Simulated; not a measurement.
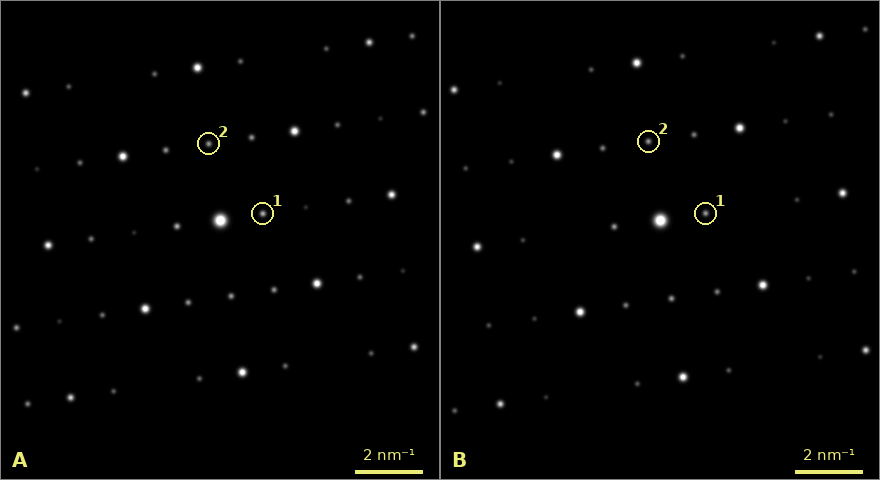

Kinematic electron diffraction patterns (120 kV, B = 0.5 Å², same scale) along [010] of the run's own cell, for the start and the end of one relaxation of Rb2MgCl4 with DFT PBE, scalar-relativistic, plane waves, PAW. k mesh 4×4×6. The start is a generated model structure, and the relaxation ends in the nearest stationary point of its symmetry, not necessarily the ground state. Spot 1 is -1 0 0 and spot 2 is 0 0 1 in both.

Start structure:

```yaml
crystal:
  lattice:
    - [7.19234, 0.00000, 0.00000]
    - [0.00000, 7.19234, 0.00000]
    - [0.00000, 0.00000, 4.18299]
  atoms:
    - { symbol: Rb, position: [0.50000, 0.00000, 0.50000] }
    - { symbol: Rb, position: [0.00000, 0.50000, 0.50000] }
    - { symbol: Mg, position: [0.00000, 0.00000, 0.00000] }
    - { symbol: Cl, position: [0.23323, 0.23323, 0.00000] }
    - { symbol: Cl, position: [0.76677, 0.23323, 0.00000] }
    - { symbol: Cl, position: [0.76677, 0.76677, 0.00000] }
    - { symbol: Cl, position: [0.23323, 0.76677, 0.00000] }
```

Q: Which pattern belongs to the start structure, and which to the relaxed one?

A: B is the start: its cell gives d(1) = 7.192 Å, d(2) = 4.183 Å and an angle of 90.0°. A is the relaxed structure, with d(1) = 7.654 Å (+6.4 %), d(2) = 4.314 Å (+3.1 %) and 90.0°.

Q: Summarise the relaxation behind the change.

A: The volume changed by +16.8 % to 36.10 Å³ an atom; with the mean shift removed, the atoms moved by up to 0.13 Å relative to the cell (Cl most); the space group stayed P4/mmm (No. 123); the free energy fell by 33 meV an atom. Relaxed cell: a = 7.654 Å, b = 7.654 Å, c = 4.314 Å, α = 90.00°, β = 90.00°, γ = 90.00°.

Run time: the PBE cell relaxation behind this (7 atoms in its input) took 45 s of wall time on one thread of Arm Neoverse V2, with a peak memory of 0.51 GiB. Command: `dft run input.yaml --threads 1 --pin off --max-ram 2560MiB --backend cpu --events-out ev --progress --plain --runs-dir out`. The host was shared, and the program was a development build.
